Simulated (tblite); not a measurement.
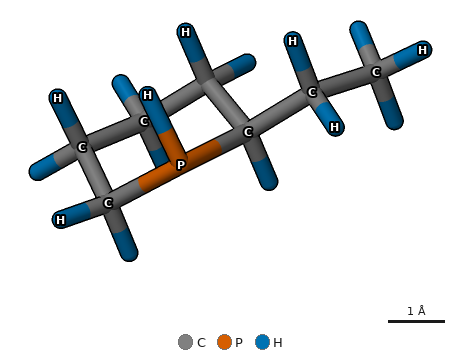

C₇H₁₅P, before the relaxation. The picture is a stick view, seen from a free direction.

Method: GFN2-xTB geometry optimisation, gas phase (tblite).

```xyz
23

C     3.0548    0.1361    0.2267
C     1.9298   -0.8871    0.0671
C     0.6044   -0.2897   -0.3849
C    -0.0062    0.6804    0.6439
C    -1.3118    1.3275    0.2018
C    -2.4316    0.3162   -0.0582
C    -2.0869   -0.6705   -1.1656
P    -0.5894   -1.6764   -0.7682
H     4.0000   -0.3666    0.4437
H     3.1676    0.7184   -0.6872
H     2.8444    0.8277    1.0503
H     2.2709   -1.6440   -0.6487
H     1.8022   -1.4184    1.0407
H     0.7666    0.2559   -1.3298
H    -0.1795    0.1586    1.6047
H     0.7031    1.4802    0.8772
H    -1.1294    1.9194   -0.7115
H    -1.6419    2.0299    0.9656
H    -3.3382    0.8628   -0.3290
H    -2.6487   -0.2138    0.8833
H    -1.9328   -0.1379   -2.1038
H    -2.9363   -1.3487   -1.3083
H    -0.9159   -2.0332    0.5695
```

### Predict the outcome.

H23 moves most after the best rigid fit: 0.082 Å. By element the largest moves are H 0.082 Å, P 0.065 Å, C 0.030 Å. Among the contacts that change: C2–H13 1.116 → 1.093 Å, P8–H23 1.422 → 1.405 Å, C3–C4 1.540 → 1.527 Å, C4–H15 1.107 → 1.094 Å. Among the angles between lasting bonds that change: C7–P8–H23 98.8° → 95.0°, C3–P8–H23 98.0° → 95.0°, P8–C7–H21 109.7° → 107.0°. After 39 geometry steps the energy has fallen by 7.87 kJ/mol.

The structure at the end:

```xyz
23

C     3.0486    0.1353    0.2253
C     1.9201   -0.8805    0.0925
C     0.5913   -0.2699   -0.3668
C    -0.0185    0.6729    0.6683
C    -1.3054    1.3358    0.1839
C    -2.4234    0.3219   -0.0333
C    -2.0848   -0.6670   -1.1416
P    -0.5570   -1.6741   -0.8250
H     3.9863   -0.3744    0.4342
H     3.1648    0.6982   -0.6985
H     2.8586    0.8356    1.0350
H     2.2145   -1.6410   -0.6370
H     1.7697   -1.3884    1.0489
H     0.7689    0.2872   -1.2976
H    -0.2225    0.1172    1.5885
H     0.7056    1.4548    0.9084
H    -1.1107    1.8657   -0.7523
H    -1.6272    2.0737    0.9232
H    -3.3459    0.8480   -0.2954
H    -2.6046   -0.2210    0.8986
H    -1.9303   -0.1391   -2.0883
H    -2.9093   -1.3702   -1.2932
H    -0.8936   -1.9939    0.5012
```

After the run, drawn alike:

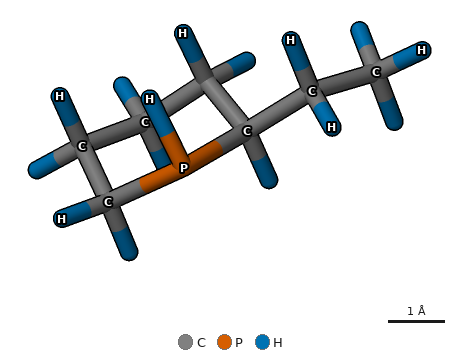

Time and hardware: the GFN2-xTB geometry optimisation behind this (23 atoms in its input) took 0.26 s (wall time) on one thread of Arm Neoverse V2, with a peak memory of 0.18 GiB. The host was shared with other jobs, which can slow a run.
